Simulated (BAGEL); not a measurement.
**C6H10 (SMILES C#CC(C)(C)C): HF/6-31G(d) (density fitting with cc-pvqz-jkfit, spherical functions)**

What is the vertical ionisation energy of C6H10 at HF/6-31G* (density fitting with cc-pvqz-jkfit, spherical functions)? 

The calculation is run with BAGEL 1.2.2.

1 further run of the same task is left out (set aside as unsound or not needed). Runs told in other sessions of the task aren't counted.

**1. The system as given**

The species is C6H10 (16 atoms), meant as a singlet with charge 0. SMILES: `C#CC(C)(C)C`. The coordinates come from a PBE0-D4/def2-TZVP relaxation.

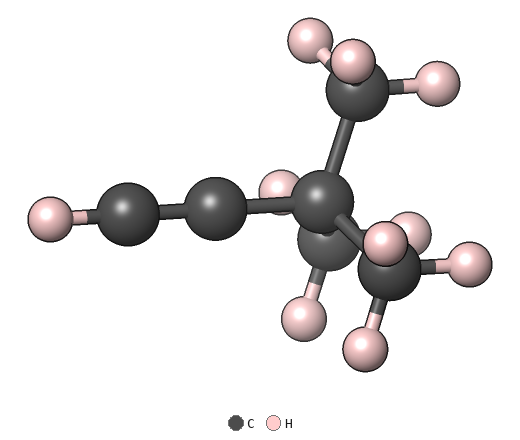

Viewed from a chosen angle; carbon dark grey, hydrogen pink.

**2. A single-point energy at HF/6-31G(d) (density fitting with cc-pvqz-jkfit, spherical functions)**

job.json

```json
{ "bagel": [

{
  "title": "molecule",
  "basis": "6-31gs.json",
  "df_basis": "cc-pvqz-jkfit",
  "angstrom": "true",
  "geometry": [
    { "atom": "C", "xyz": [    0.396240,    1.604510,   -2.037340 ] },
    { "atom": "C", "xyz": [    0.214510,    0.869470,   -1.104970 ] },
    { "atom": "C", "xyz": [   -0.006300,   -0.025180,    0.031540 ] },
    { "atom": "C", "xyz": [    0.665170,    0.566760,    1.274710 ] },
    { "atom": "C", "xyz": [    0.600540,   -1.396310,   -0.282170 ] },
    { "atom": "C", "xyz": [   -1.512090,   -0.168100,    0.274130 ] },
    { "atom": "H", "xyz": [    0.557260,    2.255720,   -2.863270 ] },
    { "atom": "H", "xyz": [    0.506810,   -0.093780,    2.131360 ] },
    { "atom": "H", "xyz": [    0.248720,    1.547370,    1.512350 ] },
    { "atom": "H", "xyz": [    1.739640,    0.680710,    1.119720 ] },
    { "atom": "H", "xyz": [    0.137440,   -1.833360,   -1.168750 ] },
    { "atom": "H", "xyz": [    0.441530,   -2.073540,    0.561230 ] },
    { "atom": "H", "xyz": [    1.673960,   -1.314840,   -0.462780 ] },
    { "atom": "H", "xyz": [   -2.009940,   -0.584870,   -0.603340 ] },
    { "atom": "H", "xyz": [   -1.689060,   -0.834960,    1.122200 ] },
    { "atom": "H", "xyz": [   -1.964410,    0.800390,    0.495360 ] }
  ]
},
{
  "title": "hf",
  "charge": 0
},
{
  "title": "print",
  "file": "orbitals.molden",
  "orbitals": "true"
}

]}
```

The basis set 6-31G* is read from a file made from the Basis Set Exchange's data (not shown).

Run with:

```bash
BAGEL_NUM_THREADS=1 BAGEL job.json > job.out
```

What it wrote:

```text
* using 1 threads per process

  ===============================================================
  ===============================================================

  *** Geometry ***

  { "atom" : "C", "xyz" : [      0.748785,      3.032084,     -3.850015 ] },
  { "atom" : "C", "xyz" : [      0.405365,      1.643060,     -2.088091 ] },
  { "atom" : "C", "xyz" : [     -0.011905,     -0.047583,      0.059602 ] },
  { "atom" : "C", "xyz" : [      1.256989,      1.071021,      2.408853 ] },
  { "atom" : "C", "xyz" : [      1.134856,     -2.638643,     -0.533224 ] },
  { "atom" : "C", "xyz" : [     -2.857436,     -0.317663,      0.518031 ] },
  { "atom" : "H", "xyz" : [      1.053069,      4.262693,     -5.410796 ] },
  { "atom" : "H", "xyz" : [      0.957732,     -0.177219,      4.027687 ] },
  { "atom" : "H", "xyz" : [      0.470013,      2.924106,      2.857927 ] },
  { "atom" : "H", "xyz" : [      3.287443,      1.286355,      2.115964 ] },
  { "atom" : "H", "xyz" : [      0.259724,     -3.464548,     -2.208617 ] },
  { "atom" : "H", "xyz" : [      0.834371,     -3.918423,      1.060571 ] },
  { "atom" : "H", "xyz" : [      3.163326,     -2.484687,     -0.874527 ] },
  { "atom" : "H", "xyz" : [     -3.798236,     -1.105244,     -1.140147 ] },
  { "atom" : "H", "xyz" : [     -3.191861,     -1.577846,      2.120651 ] },
  { "atom" : "H", "xyz" : [     -3.712197,      1.512518,      0.936095 ] },

  Number of auxiliary basis functions:     1146

  Since a DF basis is specified, we compute 2- and 3-index integrals:
    o Being stored without compression. Storage requirement is 0.099 GB

  Number of basis functions:      104
  Number of electrons      :       46

    * METHOD: MOLECULE                             1.94

  *** RHF ***

  === Nuclear Repulsion ===
   227.3798186633

      * DIIS with orbital gradients will be used.

  === RHF iteration (6-31gs.json) ===
      0       -232.80274378          0.01334610           0.31
      1       -232.95125062          0.00398663           0.31
      2       -232.96471866          0.00143664           0.31
      3       -232.96628594          0.00051308           0.31
      4       -232.96646876          0.00007528           0.31
      5       -232.96647295          0.00001904           0.31
      6       -232.96647327          0.00000664           0.31
      7       -232.96647332          0.00000108           0.31
      8       -232.96647332          0.00000043           0.31
      9       -232.96647332          0.00000014           0.31
     10       -232.96647332          0.00000008           0.31
     11       -232.96647332          0.00000001           0.31
     12       -232.96647332          0.00000000           0.31
    * SCF iteration converged.

    * Permanent dipole moment:
           (    0.031669,     0.128694,    -0.163891) a.u.

    * METHOD: HF                                   4.65

    * METHOD: PRINT                                0.03

  ===============================================================
```

Run time: 6.9 s. Hardware: 1 thread of Arm Neoverse V1, shared host; peak memory 0.32 GiB.

**3. The doublet cation**

input.json

```json
{ "bagel": [

{
  "title": "molecule",
  "basis": "6-31gs.json",
  "df_basis": "cc-pvqz-jkfit",
  "angstrom": true,
  "geometry": [
    { "atom": "C", "xyz": [    0.396240,    1.604510,   -2.037340 ] },
    { "atom": "C", "xyz": [    0.214510,    0.869470,   -1.104970 ] },
    { "atom": "C", "xyz": [   -0.006300,   -0.025180,    0.031540 ] },
    { "atom": "C", "xyz": [    0.665170,    0.566760,    1.274710 ] },
    { "atom": "C", "xyz": [    0.600540,   -1.396310,   -0.282170 ] },
    { "atom": "C", "xyz": [   -1.512090,   -0.168100,    0.274130 ] },
    { "atom": "H", "xyz": [    0.557260,    2.255720,   -2.863270 ] },
    { "atom": "H", "xyz": [    0.506810,   -0.093780,    2.131360 ] },
    { "atom": "H", "xyz": [    0.248720,    1.547370,    1.512350 ] },
    { "atom": "H", "xyz": [    1.739640,    0.680710,    1.119720 ] },
    { "atom": "H", "xyz": [    0.137440,   -1.833360,   -1.168750 ] },
    { "atom": "H", "xyz": [    0.441530,   -2.073540,    0.561230 ] },
    { "atom": "H", "xyz": [    1.673960,   -1.314840,   -0.462780 ] },
    { "atom": "H", "xyz": [   -2.009940,   -0.584870,   -0.603340 ] },
    { "atom": "H", "xyz": [   -1.689060,   -0.834960,    1.122200 ] },
    { "atom": "H", "xyz": [   -1.964410,    0.800390,    0.495360 ] }
  ]
},
{
  "title": "uhf",
  "charge": 1,
  "nopen": 1
},
{
  "title": "print",
  "file": "orbitals.molden",
  "orbitals": true
}

]}
```

The basis set 6-31G* is read from a file made from the Basis Set Exchange's data (not shown).

Run with:

```bash
BAGEL_NUM_THREADS=1 BAGEL input.json > input.out
```

What it wrote:

```text
* using 1 threads per process

  ===============================================================
  ===============================================================

  *** Geometry ***

  { "atom" : "C", "xyz" : [      0.748785,      3.032084,     -3.850015 ] },
  { "atom" : "C", "xyz" : [      0.405365,      1.643060,     -2.088091 ] },
  { "atom" : "C", "xyz" : [     -0.011905,     -0.047583,      0.059602 ] },
  { "atom" : "C", "xyz" : [      1.256989,      1.071021,      2.408853 ] },
  { "atom" : "C", "xyz" : [      1.134856,     -2.638643,     -0.533224 ] },
  { "atom" : "C", "xyz" : [     -2.857436,     -0.317663,      0.518031 ] },
  { "atom" : "H", "xyz" : [      1.053069,      4.262693,     -5.410796 ] },
  { "atom" : "H", "xyz" : [      0.957732,     -0.177219,      4.027687 ] },
  { "atom" : "H", "xyz" : [      0.470013,      2.924106,      2.857927 ] },
  { "atom" : "H", "xyz" : [      3.287443,      1.286355,      2.115964 ] },
  { "atom" : "H", "xyz" : [      0.259724,     -3.464548,     -2.208617 ] },
  { "atom" : "H", "xyz" : [      0.834371,     -3.918423,      1.060571 ] },
  { "atom" : "H", "xyz" : [      3.163326,     -2.484687,     -0.874527 ] },
  { "atom" : "H", "xyz" : [     -3.798236,     -1.105244,     -1.140147 ] },
  { "atom" : "H", "xyz" : [     -3.191861,     -1.577846,      2.120651 ] },
  { "atom" : "H", "xyz" : [     -3.712197,      1.512518,      0.936095 ] },

  Number of auxiliary basis functions:     1146

  Since a DF basis is specified, we compute 2- and 3-index integrals:
    o Being stored without compression. Storage requirement is 0.099 GB

  Number of basis functions:      104
  Number of electrons      :       46

    * METHOD: MOLECULE                             1.97

  *** Open-shell HF ***

  === Nuclear Repulsion ===
   227.3798186633

      * DIIS with orbital gradients will be used.

  === UHF iteration (6-31gs.json) ===
      0       -232.49860000          0.02422907           0.62
      1       -232.63163333          0.00724764           0.61
      2       -232.64559454          0.00320523           0.61
      3       -232.64825755          0.00103534           0.61
      4       -232.64915564          0.00043997           0.60
      5       -232.64937767          0.00021970           0.61
      6       -232.64947901          0.00003947           0.61
      7       -232.64948621          0.00001745           0.62
      8       -232.64949029          0.00000841           0.62
      9       -232.64949206          0.00000650           0.61
     10       -232.64949369          0.00000553           0.60
     11       -232.64949581          0.00000479           0.60
     12       -232.64949794          0.00000360           0.60
     13       -232.64949905          0.00000222           0.60
     14       -232.64949927          0.00000133           0.60
     15       -232.64949933          0.00000057           0.61
     16       -232.64949933          0.00000031           0.60
     17       -232.64949933          0.00000020           0.60
     18       -232.64949933          0.00000014           0.60
     19       -232.64949933          0.00000009           0.61
     20       -232.64949933          0.00000006           0.61
     21       -232.64949933          0.00000005           0.61
     22       -232.64949933          0.00000004           0.61
     23       -232.64949933          0.00000002           0.61
     24       -232.64949933          0.00000002           0.61
     25       -232.64949933          0.00000002           0.61
     26       -232.64949933          0.00000002           0.62
     27       -232.64949933          0.00000002           0.62
     28       -232.64949933          0.00000002           0.62
     29       -232.64949933          0.00000002           0.62
     30       -232.64949933          0.00000002           0.62
     31       -232.64949933          0.00000002           0.62
     32       -232.64949933          0.00000002           0.61
     33       -232.64949933          0.00000002           0.62
     34       -232.64949933          0.00000002           0.63
     35       -232.64949933          0.00000002           0.62
     36       -232.64949933          0.00000002           0.62
     37       -232.64949933          0.00000002           0.62
     38       -232.64949933          0.00000002           0.62
     39       -232.64949933          0.00000002           0.62
     40       -232.64949933          0.00000002           0.62
     41       -232.64949933          0.00000002           0.62
     42       -232.64949933          0.00000002           0.62
     43       -232.64949933          0.00000002           0.62
     44       -232.64949934          0.00000002           0.62
     45       -232.64949934          0.00000002           0.62
     46       -232.64949934          0.00000002           0.62
     47       -232.64949934          0.00000002           0.62
     48       -232.64949934          0.00000008           0.62
     49       -232.64949934          0.00000005           0.61
     50       -232.64949934          0.00000002           0.61
     51       -232.64949934          0.00000002           0.61
     52       -232.64949934          0.00000002           0.61
     53       -232.64949934          0.00000001           0.61
     54       -232.64949934          0.00000002           0.61
     55       -232.64949934          0.00000001           0.61
     56       -232.64949934          0.00000001           0.61
     57       -232.64949934          0.00000001           0.61
     58       -232.64949934          0.00000004           0.61
     59       -232.64949934          0.00000003           0.61
     60       -232.64949934          0.00000013           0.61
     61       -232.64949934          0.00000011           0.61
     62       -232.64949934          0.00000002           0.61
     63       -232.64949934          0.00000008           0.61
     64       -232.64949934          0.00000000           0.61
    * SCF iteration converged.

    * S^2 (UHF) is 0.7559

    * Permanent dipole moment:
           (   -0.320802,    -1.232727,     1.492690) a.u.

    * METHOD: UHF                                 40.44

    * METHOD: PRINT                                0.03

  ===============================================================
```

It took 43 s on 1 thread of Arm Neoverse V1, shared host; peak memory 0.32 GiB.

**4. What came out**

Level: HF/6-31G* (density fitting with cc-pvqz-jkfit, spherical functions).

```
                                          quantity          value
                       singlet C6H10: total energy  -232.96647 Eh
                      singlet C6H10: dipole moment         0.54 D
                        singlet C6H10: HOMO energy      -10.15 eV
                        singlet C6H10: LUMO energy        6.03 eV
                      singlet C6H10: HOMO–LUMO gap       16.18 eV
                      doublet cation: total energy  -232.64950 Eh
                              doublet cation: ⟨S²⟩          0.756
vertical ionisation energy (to the doublet cation)       8.625 eV
```

What this shows: Removing an electron at fixed nuclei costs 8.63 eV (199 kcal/mol). The negative HOMO energy of the first species, 10.15 eV, lies 1.53 eV above that difference.
